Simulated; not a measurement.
# Grüneisen parameters and expansion of HfN (Fm-3m)

Wanted: mode Grüneisen parameters of HfN and a free-energy fit over volumes.

Main program and level: unnamed code; DFT LDA, scalar-relativistic, plane waves, PAW; PAW set soft_1.

The database entry behind the starting cell differs from later determinations by our own check (about 0.3 % short), so it need not match the best structure at ambient conditions.

### 1. Set-up

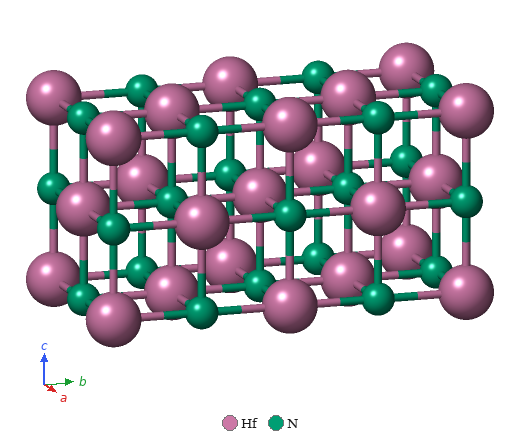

The starting structure, seen slightly off an axis (hafnium pink, nitrogen teal). 1×2×1 cells are drawn. This picture shows the conventional cell, with its axes. Some periodic images of atoms are drawn too.

### 2. Probe on a coarse mesh

A cheap single point shows whether the cell is a metal or an insulator and how far it is from rest; that sets the k-mesh and the occupations of what follows.

Input file input.yaml:

```yaml
crystal:
  lattice:
    - [0.0, 2.256, 2.256]
    - [2.256, 0.0, 2.256]
    - [2.256, 2.256, 0.0]
  atoms:
    - { symbol: Hf, position: [0.0, 0.0, 0.0] }
    - { symbol: "N", position: [0.5, 0.5, 0.5] }
kpoints:
  mp_grid: { grid: [8, 8, 8] }
hamiltonian:
  xc: lda
  pseudopotentials: { kind: paw, paw: { folder: soft_1 }, xc_functional: pbe }
scf:
  occupations: { method: gaussian, width: 0.1 }
  lower_state_search: "off"
output:
  forces: true
  stress: true
  eigenvalues: true
```

The run is started by

```console
dft run input.yaml --threads 8 --pin off --max-ram 16384MiB --backend cpu --events-out ev --progress --plain --runs-dir out
```

Numbers of over 12 decimals in the logs are rounded to 6 here.

Output:

```text
Engine: dft, aarch64-unknown-linux-gnu
Pseudopotentials: kind: paw
Pseudopotential: Hf, paw, valence charge 26, recommended cutoff 420 eV (normal), soft_1/Hf.paw
Pseudopotential: N, paw, valence charge 5, recommended cutoff 420 eV (normal), soft_1/N.paw
Functional definition: SPW92
  exchange = slater_x
  correlation = pw_c
Crystal: 2 atoms, lattice volume = 22.964 Å³
Basis set: ecut = 420 eV, 459 PW (Γ)
Bands: 20, of which v1, the nominal top of the filled ones, is band 16 counted from 1 (15 counted from 0)
Symmetry: 48 space group operations
Space group: Fm-3m (ITA 225), of the structure as read, at distance tolerance 2.8e-5 Å
k-points: 29 of 512
Non-local potential: Hf, projectors of the file, l = 0: 3, l = 1: 2, l = 2: 2, l = 3: 3
Non-local potential: N, projectors of the file, l = 0: 2, l = 1: 2, l = 2: 1
PAW form: soft (Blöchl's): semilocal exchange-correlation on the pseudo side does not see the compensation charge
PAW frozen core: Hf, regenerated for the run's functional, and the local potential with it (the file was generated under x = pbe(κ = 0.804, μ = 0.219515), c = pbe(β = 0.066725))
PAW frozen core: N, regenerated for the run's functional, and the local potential with it (the file was generated under x = pbe(κ = 0.804, μ = 0.219515), c = pbe(β = 0.066725))
PAW one-centre angular grid: Hf, 590 points (default); XC on 64 Gauss nodes
PAW one-centre angular grid: N, 110 points (default); XC on 64 Gauss nodes
Initial density: superposition of atomic densities (chi_scale 0.1, normalization cell, long waves kept (reshape's long-wave potential 0.00 eV rms))
Initial wavefunctions: pseudopotential atomic-orbital guess
Functional: x = slater, c = lda
SCF iter   1: F=—  HF=-15855.297593 eV  |F-HF|=—  |Δ(HF+E_count)|=         —  Δρ=4.53e-2  dr2=2.71e-1  ethr=3.10e-3  ⟨swp⟩=5.0  Hψ=2536  notcnv=0
preconditioner: auto → Kerker (q_TF=auto, 2.868 Å⁻¹)  [metal: Δε(μ)=0.066 eV  Ē_g=19.097 eV  σ=0.100 eV  W_gap=0.35  n_scr=14 (ndim 8)  ℏωp=41.7 eV  f_vac=0.000  D(μ)=0.76/eV (n_scr^D=8)]
SCF iter   2: F=—  HF=-15855.259590 eV  |F-HF|=—  |Δ(HF+E_count)|=   3.80e-2  Δρ=2.74e-2  dr2=7.58e-2  ethr=8.73e-4  ⟨swp⟩=2.1  Hψ=907  notcnv=0  defer=10
SCF iter   3: F=—  HF=-15855.245842 eV  |F-HF|=—  |Δ(HF+E_count)|=   1.37e-2  Δρ=6.57e-3  dr2=8.57e-3  ethr=2.45e-4  ⟨swp⟩=1.3  Hψ=578  notcnv=0  defer=10
SCF iter   4: F=—  HF=-15855.243962 eV  |F-HF|=—  |Δ(HF+E_count)|=   1.88e-3  Δρ=1.87e-3  dr2=6.37e-4  ethr=2.76e-5  ⟨swp⟩=2.2  Hψ=993  notcnv=0  defer=10
SCF iter   5: F=—  HF=-15855.243686 eV  |F-HF|=—  |Δ(HF+E_count)|=   2.76e-4  Δρ=1.00e-3  dr2=1.25e-4  ethr=2.06e-6  ⟨swp⟩=2.4  Hψ=1159  notcnv=0  defer=11
SCF iter   6: F=—  HF=-15855.243667 eV  |F-HF|=—  |Δ(HF+E_count)|=   1.92e-5  Δρ=4.02e-4  dr2=2.18e-5  ethr=4.02e-7  ⟨swp⟩=2.3  Hψ=966  notcnv=0  defer=11
SCF iter   7: F=—  HF=-15855.243653 eV  |F-HF|=—  |Δ(HF+E_count)|=   1.45e-5  Δρ=9.04e-5  dr2=1.13e-6  ethr=7.05e-8  ⟨swp⟩=2.6  Hψ=1087  notcnv=0  defer=11
SCF iter   8: F=-15855.243653 eV  HF=-15855.243653 eV  |F-HF|=2.00e-8  |Δ(HF+E_count)|=   7.86e-8  Δρ=1.69e-5  dr2=6.08e-8  ethr=3.23e-10  ⟨swp⟩=6.9  Hψ=3433  notcnv=0
SCF 1 converged in 8 iterations: F = -15855.243653 eV  dr2 = 6.08e-8
  greatest PAW one-centre occupation: 0.998 electrons in one spin orbital (limit 2), on the Hf atom at site 0 (counted from 0), in its partial waves of l = 3
SCF converged after 8 iterations
Free energy (F): -15855.243653 eV
Harris-Foulkes:  -15855.243653 eV  (|F-HF|=2.00e-8)
Internal energy: -15855.239047 eV  (E = F + TS)
E sigma→0 (E₀):  -15855.241350 eV
Entropy (-TS):   -0.004606 eV (-2.303 meV/atom)
Fermi energy:    21.860703 eV
--- Per-component energies (eV) ---
  E_band       = 120.994390
  E_kinetic    = 539.277984
  E_local      = -5949.259486  (includes V_loc(G=0)·N_el)
  E_nonlocal   = 111.078090
  E_hartree    = 2921.109905
  E_xc         = -324.671771
  E_vxc        = -331.925991  (∫ρ·V_xc dr)
  E_paw        = -7574.621114  (= ΣΔE_a)
  E_vpaw       = -90.382133  (= ΣTr[D̂ρ^β])
  E_aug_tail   = 0.000789  (compensation charges beyond the density's cutoff)
  E_ewald      = -5580.690577
  E_core_change = 2.537132  (= ΣΔE_core)
  E_smearing   = -0.004606  (= −TS)
  E_closure    = 0.000000  (closes the sum)
  Σ components = -15855.243653   (vs F -15855.243653, Δ=0.00e0)
--- Forces (eV/Å), atoms counted from 1 ---
  atom   1  Hf    -0.00000000     0.00000000    -0.00000000
  atom   2  N      0.00000000    -0.00000000     0.00000000
  max |Σ_I F_I| component: 8.28e-30 eV/Å
--- Stress (GPa, compression-positive) ---
       -8.020948       0.000000       0.000000
        0.000000      -8.020948      -0.000000
        0.000000       0.000000      -8.020948
  P = ⅓ Tr σ = -8.0209 GPa (-80.209 kbar)
--- Band table (eV; the first three rows and the last of 29) ---
  k-point 0: bands = [... 12 lower, 19.0050, 19.0050, 19.0050, 21.4514, 21.4514, 21.4514, 23.7608, 23.7608]
  k-point 1: bands = [... 12 lower, 17.6673, 18.1736, 18.1736, 21.8106, 21.9526, 21.9526, 24.8267, 24.8882]
  k-point 2: bands = [... 12 lower, 15.5379, 16.8935, 16.8935, 22.4637, 23.1573, 23.1573, 26.6068, 27.1661]
  k-point 28: bands = [... 12 lower, 15.7552, 16.4441, 16.4441, 23.0010, 23.0010, 27.3701, 27.4462, 27.9739]
```

The job ended after 1.5 s (8 threads of Arm Neoverse V2, shared host; peak memory 0.29 GiB).

The column dr2 measures how far the density is from self-consistency, as an energy; F and HF (Harris–Foulkes) agree once it is small.

This run has no spin polarisation although its electron count is odd.

This step gave:

```yaml
pressure: -8.021 GPa
volume_per_atom: 11.48 Å³/atom
gap_on_the_k_mesh: 0 eV
```

The start is under -8.0 GPa at this level and looks like a metal on this mesh.

### 3. A loose first relaxation

The start is far from rest, so a relaxation with loose thresholds first brings it near the minimum.

Changes to input.yaml since step 2:

```diff
@@ -20 +20,6 @@
   eigenvalues: true
+relax:
+  adjacent_minimum: "off"
+  f_tol: 0.05
+  max_steps: 80
+  cell: { stress_tol: 0.5 }
```

Output:

```text
[...]
Crystal: 2 atoms, lattice volume = 22.964 Å³
Basis set: ecut = 420 eV, 459 PW (Γ)
Bands: 20, of which v1, the nominal top of the filled ones, is band 16 counted from 1 (15 counted from 0)
Symmetry: 48 space group operations
[...]
k-points: 29 of 512
[...]
SCF iter   1: F=—  HF=-15855.297593 eV  |F-HF|=—  |Δ(HF+E_count)|=         —  Δρ=4.53e-2  dr2=2.71e-1  ethr=3.10e-3  ⟨swp⟩=5.0  Hψ=2536  notcnv=0
[...]
SCF iter   8: F=-15855.243653 eV  HF=-15855.243653 eV  |F-HF|=2.00e-8  |Δ(HF+E_count)|=   7.86e-8  Δρ=1.69e-5  dr2=6.08e-8  ethr=3.23e-10  ⟨swp⟩=6.9  Hψ=3433  notcnv=0
SCF 1 converged in 8 iterations: F = -15855.243653 eV  dr2 = 6.08e-8
[...]
relax step   1: F+E_penalty+E_count = -15855.24365267 eV  Δ(F+E_penalty+E_count) = +0.000e0 eV  max|allowed force component| = 8.546e-30 eV/Å  Δτ_max = 0.0000 Å  P = -8.021 GPa  Ω = 22.964 Å³  (8 SCF iters, dr2 threshold 1.00e-7 eV, accepted)
Crystal: 2 atoms, lattice volume = 21.989 Å³
Basis set: ecut = 420 eV, 411 PW (Γ)
[...]
iter 1 solved again at ethr=2.81e-5 eV; its pass at ethr=3.10e-3 eV (dr2=8.70e-3 eV) is discarded
[...]
SCF iter   7: F=-15855.257474 eV  HF=-15855.257474 eV  |F-HF|=1.39e-8  |Δ(HF+E_count)|=   9.69e-8  Δρ=7.42e-6  dr2=5.84e-9  ethr=6.45e-10  ⟨swp⟩=6.6  Hψ=2973  notcnv=0
SCF 2 converged in 7 iterations: F = -15855.257474 eV  dr2 = 5.84e-9
relax step   2: F+E_penalty+E_count = -15855.25747447 eV  Δ(F+E_penalty+E_count) = -1.382e-2 eV  max|allowed force component| = 2.025e-29 eV/Å  Δτ_max = 0.0000 Å  P = +4.845 GPa  Ω = 21.989 Å³  energy of the carried Pulay correction = +2.679e-3 eV  (7 SCF iters, dr2 threshold 2.00e-7 eV, accepted)
Crystal: 2 atoms, lattice volume = 22.346 Å³
[...]
SCF iter   6: F=-15855.261571 eV  HF=-15855.261571 eV  |F-HF|=4.38e-8  |Δ(HF+E_count)|=   3.39e-7  Δρ=1.73e-5  dr2=5.21e-8  ethr=6.45e-10  ⟨swp⟩=6.9  Hψ=3072  notcnv=0
SCF 3 converged in 6 iterations: F = -15855.261571 eV  dr2 = 5.21e-8
relax step   3: F+E_penalty+E_count = -15855.26157121 eV  Δ(F+E_penalty+E_count) = -4.097e-3 eV  max|allowed force component| = 3.813e-30 eV/Å  Δτ_max = 0.0000 Å  P = -0.209 GPa  Ω = 22.346 Å³  energy of the carried Pulay correction = +1.684e-3 eV  (6 SCF iters, dr2 threshold 2.00e-7 eV, accepted)
[...]
SCF iter   5: F=-15855.260099 eV  HF=-15855.260099 eV  |F-HF|=6.73e-11  |Δ(HF+E_count)|=   1.31e-9  Δρ=1.91e-6  dr2=6.22e-10  ethr=6.45e-12  ⟨swp⟩=6.3  Hψ=2647  notcnv=0
SCF 4 converged in 5 iterations: F = -15855.260099 eV  dr2 = 6.22e-10
relax step   4: F+E_penalty+E_count = -15855.26009900 eV  Δ(F+E_penalty+E_count) = +1.472e-3 eV  max|allowed force component| = 3.024e-30 eV/Å  Δτ_max = 0.0000 Å  P = -0.304 GPa  Ω = 22.346 Å³  stress off target by 3.04e-1 GPa  SCF on the basis re-selected at this cell (its energy is not comparable with the rows above)  (5 SCF iters)
basis re-selected at this cell: Δ(F+E_penalty+E_count) = +1.472e-3 eV, ΔP = -0.096 GPa vs the last step (what re-selecting the basis moved, of the pressure what is left beyond the Pulay correction that the steps carried, after the strain that the cell walked since its last selection, with what the two solves' SCF thresholds leave and, on support functions, any second-order correction that the steps lacked; it is no m [...]
SCF converged after 5 iterations
Free energy (F): -15855.260099 eV
[...]
Internal energy: -15855.255464 eV  (E = F + TS)
E sigma→0 (E₀):  -15855.257782 eV
Entropy (-TS):   -0.004635 eV (-2.317 meV/atom)
Fermi energy:    22.489729 eV
[...]
--- Stress (GPa, compression-positive) ---
       -0.304426      -0.000000      -0.000000
       -0.000000      -0.304426       0.000000
       -0.000000       0.000000      -0.304426
  P = ⅓ Tr σ = -0.3044 GPa (-3.044 kbar)
--- Band table (eV; the first three rows and the last of 29) ---
  k-point 0: bands = [... 12 lower, 19.6134, 19.6134, 19.6134, 22.0585, 22.0585, 22.0585, 24.4504, 24.4504]
  k-point 1: bands = [... 12 lower, 18.2550, 18.7471, 18.7471, 22.4421, 22.5772, 22.5772, 25.6221, 25.6221]
  k-point 2: bands = [... 12 lower, 16.0863, 17.4217, 17.4217, 23.1251, 23.8234, 23.8234, 27.4908, 27.9826]
  k-point 28: bands = [... 12 lower, 16.2749, 17.0303, 17.0303, 23.6640, 23.6640, 28.2076, 28.3481, 28.8565]
--- Relaxed structure (3 steps of the walk, 3 accepted, 1 SCFs on fresh bases) ---
  F+E_penalty+E_count = -15855.26009900 eV   max|allowed force component| = 3.024e-30 eV/Å   (the final SCF, on the basis selected at the relaxed cell)
  cell:  # Å, volume = 22.3459 Å³
    - [0, 2.235576, 2.235576]
    - [2.235576, 0, 2.235576]
    - [2.235576, 2.235576, 0]
  atoms:
    - { symbol: Hf, position: [0, 0, 0] }
    - { symbol: N, position: [0.5, 0.5, 0.5] }
```

Run time: 1 s. Hardware: 8 threads; peak memory 0.31 GiB.

Step by step:

```tsv
step	energy less that of the first step (eV)	largest force component (eV/Å)	pressure (GPa)	volume (Å³)
1	0.0000	0.0000	-8.02	22.96
2	-0.0138	0.0000	4.84	21.99
3	-0.0179	0.0000	-0.21	22.35
4*	-0.0164	0.0000	-0.30	22.35
```

Relaxation steps marked * repeat the geometry before them on a plane-wave basis chosen anew for their cell, so energy and pressure can jump there.

Forces are held to the 48 operations that the run works with; a distortion that breaks them can't arise in this run.

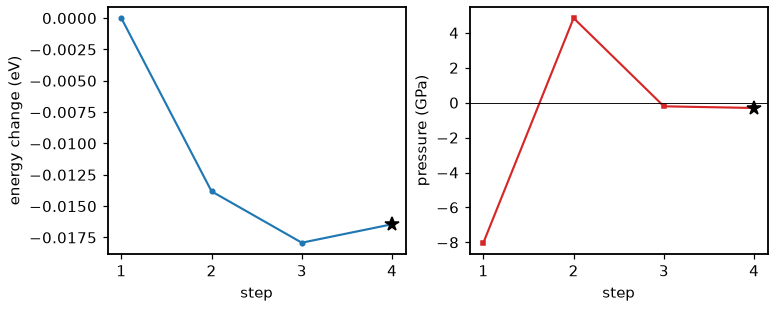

Energy and pressure along the relaxation. Stars mark steps on a basis chosen anew.

```tsv
conventional cell, symmetrised	before	after	change
a (Å)	4.512	4.471	-0.9 %
b (Å)	4.512	4.471	-0.9 %
c (Å)	4.512	4.471	-0.9 %
volume (Å³/atom)	11.48	11.17	-2.7 %
```

Final coordinates:

```xyz
2
Lattice="0.0000 2.2356 2.2356 2.2356 0.0000 2.2356 2.2356 2.2356 0.0000" Properties=species:S:1:pos:R:3 pbc="T T T"
Hf    0.0000    0.0000    0.0000
N     2.2356    2.2356    2.2356
```

This step gave:

```
pressure        : -0.3044 GPa
volume per atom : 11.17 Å³/atom
```

The relaxation ends with a pressure of -0.30 GPa.

### 4. Relaxation

Phonons are second derivatives about a minimum, so cell and atoms are relaxed first, inside the symmetry of the start.

input.yaml, the sections that differ from step 3:

```yaml
crystal:
  lattice:
    - [0.0, 2.2355764702, 2.2355764702]
    - [2.2355764702, 0.0, 2.2355764702]
    - [2.2355764702, 2.2355764702, 0.0]
  atoms:
    - { symbol: Hf, position: [0.0, 0.0, 0.0] }
    - { symbol: "N", position: [0.5, 0.5, 0.5] }
kpoints:
  mp_grid: { grid: [16, 16, 16] }
relax:
  adjacent_minimum: "off"
  f_tol: 0.005
  max_steps: 80
  cell: { stress_tol: 0.05 }
# hamiltonian, scf, output: as in step 3
```

Output:

```text
[...]
Crystal: 2 atoms, lattice volume = 22.346 Å³
Basis set: ecut = 420 eV, 411 PW (Γ)
Bands: 20, of which v1, the nominal top of the filled ones, is band 16 counted from 1 (15 counted from 0)
Symmetry: 48 space group operations
[...]
k-points: 145 of 4096
[...]
k-point 144: bands = [... 12 lower, 16.3059, 17.0679, 17.0679, 23.7109, 23.7109, 28.2747, 28.4153, 28.9239]
--- Relaxed structure (3 steps of the walk, 3 accepted, 1 SCFs on fresh bases) ---
[...]
cell:  # Å, volume = 22.3027 Å³
    - [0, 2.234134, 2.234134]
    - [2.234134, 0, 2.234134]
    - [2.234134, 2.234134, 0]
  atoms:
    - { symbol: Hf, position: [0, 0, 0] }
    - { symbol: N, position: [0.5, 0.5, 0.5] }
[key lines of the parts left out:]
SCF converged after 7 iterations
Free energy (F): -15855.278987 eV
Fermi energy:    22.541485 eV
P = ⅓ Tr σ = -0.0086 GPa (-0.086 kbar)
```

Elapsed: 2.5 s, on 8 threads; peak memory 0.39 GiB.

Little changed from the start: no atom moved by 0.005 Å and no cell edge by 0.1 %.

Numbers from this step:

```yaml
pressure: -0.008628 GPa
volume_per_atom: 11.15 Å³/atom
```

### 5. Relaxing to small residual forces and stress

The thresholds are tightened for a last relaxation ahead of the phonons, and where mesh or smearing change with them the cell follows.

input.yaml, the sections that differ from step 4:

```yaml
crystal:
  lattice:
    - [0.0, 2.2341344393, 2.2341344393]
    - [2.2341344393, 0.0, 2.2341344393]
    - [2.2341344393, 2.2341344393, 0.0]
  atoms:
    - { symbol: Hf, position: [0.0, 0.0, 0.0] }
    - { symbol: "N", position: [0.5, 0.5, 0.5] }
scf:
  occupations: { method: methfessel_paxton, width: 0.2 }
  lower_state_search: "off"
relax:
  adjacent_minimum: "off"
  f_tol: 0.001
  max_steps: 60
  cell: { stress_tol: 0.01 }
# kpoints, hamiltonian, output: as in step 4
```

Output:

```text
[...]
Crystal: 2 atoms, lattice volume = 22.303 Å³
Basis set: ecut = 420 eV, 411 PW (Γ)
Bands: 20, of which v1, the nominal top of the filled ones, is band 16 counted from 1 (15 counted from 0)
Symmetry: 48 space group operations
[...]
k-points: 145 of 4096
[...]
k-point 144: bands = [... 12 lower, 16.3075, 17.0697, 17.0697, 23.7131, 23.7131, 28.2776, 28.4183, 28.9269]
--- Relaxed structure (3 steps of the walk, 3 accepted, 1 SCFs on fresh bases) ---
[...]
cell:  # Å, volume = 22.3008 Å³
    - [0, 2.234069, 2.234069]
    - [2.234069, 0, 2.234069]
    - [2.234069, 2.234069, 0]
  atoms:
    - { symbol: Hf, position: [0, 0, 0] }
    - { symbol: N, position: [0.500000, 0.500000, 0.500000] }
[key lines of the parts left out:]
SCF converged after 5 iterations
Free energy (F): -15855.277730 eV
Fermi energy:    22.546796 eV
P = ⅓ Tr σ = -0.0006 GPa (-0.006 kbar)
```

Wall time 2.4 s (8 threads); peak memory 0.39 GiB.

Little changed from the start: no atom moved by 0.005 Å and no cell edge by 0.1 %.

Numbers from this step:

| Property | Result |
| --- | --- |
| pressure | -5.59e-4 GPa |

The residual pressure is -5.6e-4 GPa, small enough for phonons.

(Part 1 of 3 ends here.)

[Logs are printed without paths, hosts, clocks, repeated set-up lines and the standing remarks that a program may print on its own settings, such as how far it seeks lower states.]

[Hosts, paths, dates, database ids (printed as entryN), source tags and the programs' standing remarks are cut or masked in the printed files.]

[A step with changed settings may run another functional than the one named; its input shows which.]

[Of the runs on displaced cells, only some may be shown.]
